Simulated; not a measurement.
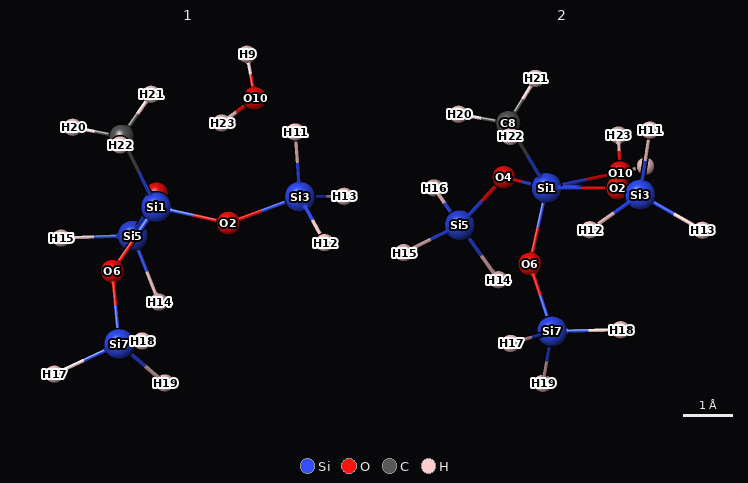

Two geometries of CH$_{14}$O$_{4}$Si$_{4}$ (started from a transition state, displaced along its imaginary mode), drawn at one scale. One is the start of a relaxation, the other its converged end. Style: ball-and-stick. Shown from a free direction.

All numbers below come from RKS PBE0-D4/def2-TZVP. Set-up: force threshold 0.005 eV/Å; at most 200 steps.

**Which geometry has the lower energy?**

Structure 1 is the relaxed one. After 89 accepted moves (94 points after the start) the energy has fallen by 38.5 kcal/mol. The largest force component goes from 6.4 to 0.0016 eV/Å. The line search rejected the trial steps at points 19, 27, 34, 80, 81 of the run, counted from 0. The atom that moves furthest after the best rigid fit is H18 (2.66 Å). Largest moves by element: H 2.66 Å, O 1.60 Å, Si 1.36 Å, C 0.58 Å. Among the contacts that change: Si1–H9 2.146 → 3.995 Å, Si1–O10 1.921 → 3.313 Å, Si1–O2 1.823 → 1.617 Å, H9–O10 0.881 → 0.959 Å. Bonds break: Si1–O10 (1.92 → 3.31 Å). Bond angles that change, for instance: O2–Si1–O4 156.4° → 109.3°, O2–Si1–C8 92.1° → 112.4°, O6–Si1–C8 123.4° → 111.3°. Among other motions, groups turn about O2–Si3 by about 125°, Si1–O2 by about 90°, O6–Si7 by about 75°. The run took about 240 s of wall time on a shared GPU.

Hardware used: one NVIDIA H100 GPU, with 4 threads of AMD EPYC 7R13. The host and GPU were shared, and the program was a development build.
